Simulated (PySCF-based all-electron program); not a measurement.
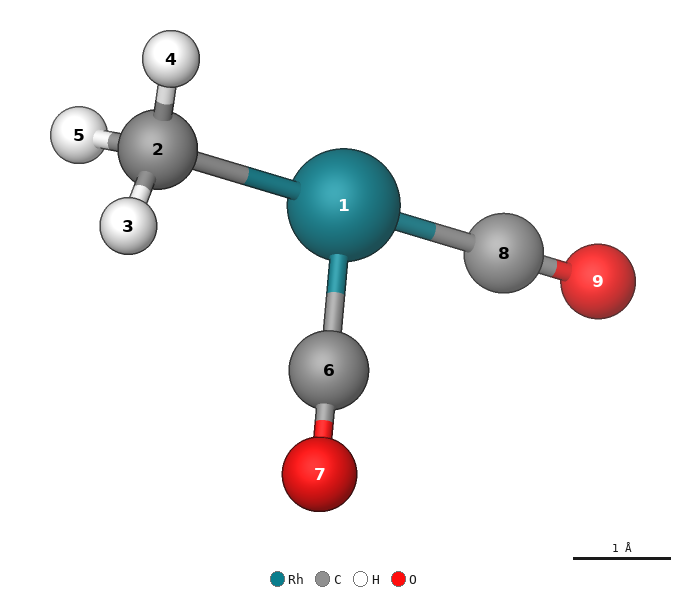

Source: calculation with PySCF-based all-electron program.

The view is orthographic, and the bar gives the scale. Charge 0, singlet. Geometry: a fixed input geometry, not necessarily a minimum.

Give an XYZ file in the frame of the picture: x to the right, y up, z towards the viewer, origin at the mean of the atomic positions.

```xyz
9
C3H3O2Rh
Rh   0.53   0.35  -0.46
C   -1.39   0.93   0.60
H   -1.69   0.14   1.31
H   -1.25   1.86   1.17
H   -2.20   1.08  -0.13
C    0.38  -1.35   0.19
O    0.28  -2.42   0.60
C    2.18  -0.14  -1.37
O    3.16  -0.43  -1.91
```
